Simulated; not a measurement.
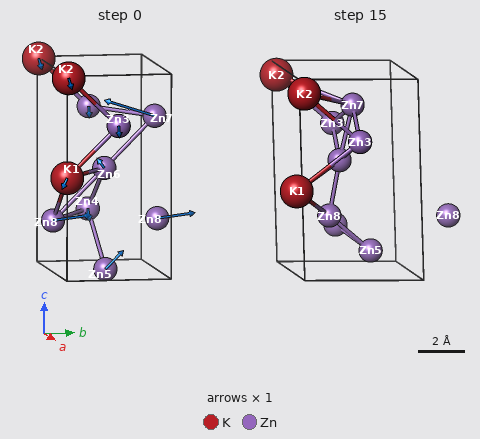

The structure of solid KZn₃ (built on the Cu3Au (L1_2)_221 type) (coarse preliminary run) before (left) and after (right) a relaxation, at one scale. The blue arrows give the displacements (the part carried along by the change of the cell is left out), at their true length.

Style: ball-and-stick. Shown: the cell of the calculation, slightly off an axis.

Method: DFT PBE, scalar-relativistic, plane waves, PAW.

Input file:
```yaml
crystal:
  lattice:
    - [-4.7325282586, -0.0134390361, -0.0345577039]
    - [-0.0345577039, 0.0719704848, -4.7748004657]
    - [-0.0268780722, -9.23767412, 0.1439409697]
  atoms:
    - { symbol: K, position: [0.9665243002, 0.0106607923, 0.4998422788] }
    - { symbol: K, position: [1.0079602167, 1.0108960415, -0.0091521013] }
    - { symbol: Zn, position: [-0.0006731692, 0.4944092831, 0.7523680992] }
    - { symbol: Zn, position: [0.0125094394, 0.4835587278, 0.2544811519] }
    - { symbol: Zn, position: [0.5135164029, 0.5083546845, 1.0068109954] }
    - { symbol: Zn, position: [0.5096168118, 0.4977529625, 0.5002075369] }
    - { symbol: Zn, position: [0.4851886595, 0.9868763708, 0.7466487491] }
    - { symbol: Zn, position: [0.5053573386, 1.0074911375, 0.2487932901] }
basis:
  ecutwfc: 420
kpoints:
  mp_grid: { grid: [6, 6, 4] }
hamiltonian:
  xc: pbe
scf:
  occupations: { method: gaussian, width: 0.1 }
output:
  forces: true
  stress: true
  eigenvalues: true
relax:
  adjacent_minimum: "off"
  f_tol: 0.015
  max_steps: 120
  cell: { stress_tol: 0.15 }
```

Command:
```bash
dft run input.yaml --threads 1 --pin off --max-ram 2560MiB --backend cpu --events-out ev --progress --plain --runs-dir out
```

Q: What changed between the two?

A: The run was cut off at its time limit before the relaxation converged, so the last structure is only a point on the way. Over 15 geometry steps the energy falls by 184 meV per atom. The largest force component goes from 0.43 to 0.044 eV/Å. Pressure: −0.23 GPa at the start and 0.14 GPa at the end. Zn7 moves most relative to the cell: 2.51 Å roughly along [0 −3 1]. By element the largest moves are Zn 2.51 Å, K 0.60 Å. The volume changes by +6.5 %, with a 4.733 → 4.491 Å (−5.1 %), b 4.775 → 5.470 Å (+14.5 %), c 9.239 → 9.076 Å (−1.8 %), α 91.8° → 94.8°, β 89.7° → 89.9°, γ 89.2° → 90.0°. Among the contacts that change: K2–Zn7 5.771 → 3.785 Å, K2–Zn7 (another image) 5.728 → 3.791 Å, K1–Zn7 3.220 → 4.802 Å, K1–Zn5 5.540 → 4.033 Å. Near contacts open: K1–Zn7 (3.22 → 4.80 Å). Bond angles that change, for instance: K1–Zn6–K1 176.5° → 148.9°, K1–Zn6–K1 173.7° → 148.9°, K1–Zn6–K1 87.9° → 72.3°. The space group stays P1 (No. 1).

Time and hardware: the PBE cell relaxation behind this (8 atoms in its input) was stopped at its time limit after 14 min of wall time on one thread of Intel Xeon 6975P-C (Granite Rapids), with a peak memory of 0.94 GiB. The host was shared with other jobs. The program was a development build.
